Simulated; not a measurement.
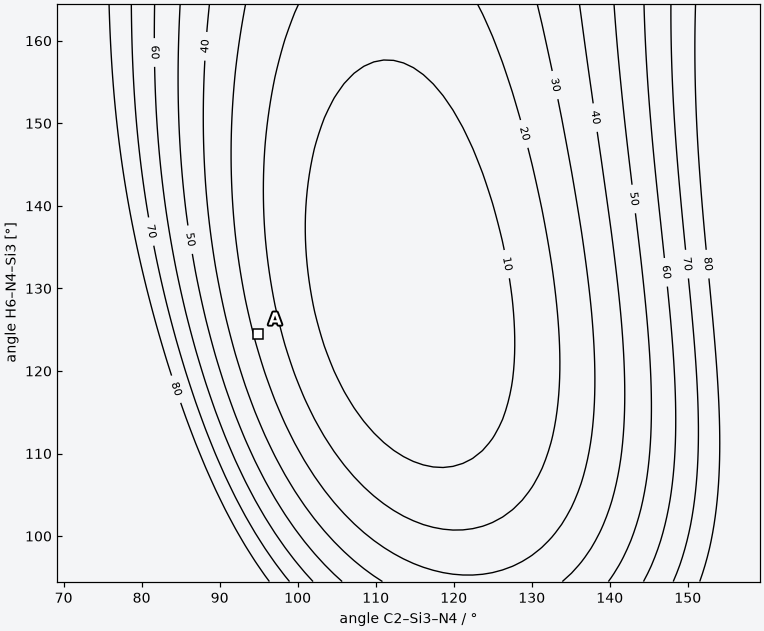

C2H2NSi, SMILES C#C[Si]=N, spin multiplicity 2. 
- Coordinates scanned: (1) angle C2–Si3–N4; (2) angle H6–N4–Si3.
- Nothing is relaxed (all other coordinates rigid).
- Grid: 15 × 15 points.
- Points are written as (first, second).
- Energies: kJ/mol, counted from the lowest grid point.
- Level of theory: UKS PBE0-D4/def2-SVP.

The picture shows contour lines labelled in kJ/mol (none above 80), the point A. Between grid points the surface is interpolated.

Q: Which way does the force act at A, and how strong is it?

A: A, at (94.9°, 124.5°), is not a stationary point. The computed force is 3 kJ/mol for each degree towards larger values of angle C2–Si3–N4 and 0.82 kJ/mol for each degree towards larger values of angle H6–N4–Si3.

Time and hardware: the run behind this (6 atoms in its input) needed 27 min of wall time on one thread of Arm Neoverse N1. The host was shared, so the time is rough. The program was a development build.
